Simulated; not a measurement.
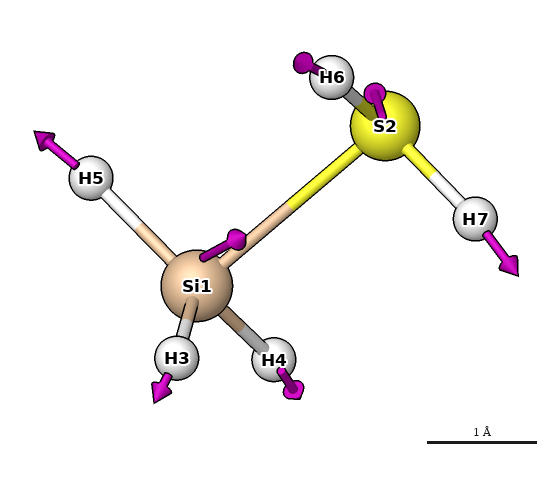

Arrows show the forces on the atoms, 0.7 Å of arrow for 1 eV/Å; forces under a tenth of the largest aren't drawn. Charge +1, singlet. Level of theory: BLYP-D4/def2-TZVPP.

**On which atom is the force largest, and how large is it?**

On S2: 1.40 eV/Å.

List the force components in the frame of the picture (x right, y up, z towards the viewer), in eV/Å.

```
atom     Fx     Fy     Fz
 Si1   0.58   0.31   0.94
  S2  −0.12   0.38  −1.34
  H3  −0.20  −0.39   0.19
  H4   0.26  −0.39  −0.59
  H5  −0.58   0.47  −0.33
  H6  −0.37   0.19   0.75
  H7   0.43  −0.58   0.38
```

The BLYP-D4/def2-TZVPP run behind this (7 atoms in its input) took 0.7 s on 4 threads (processor not recorded). The program was a development build.
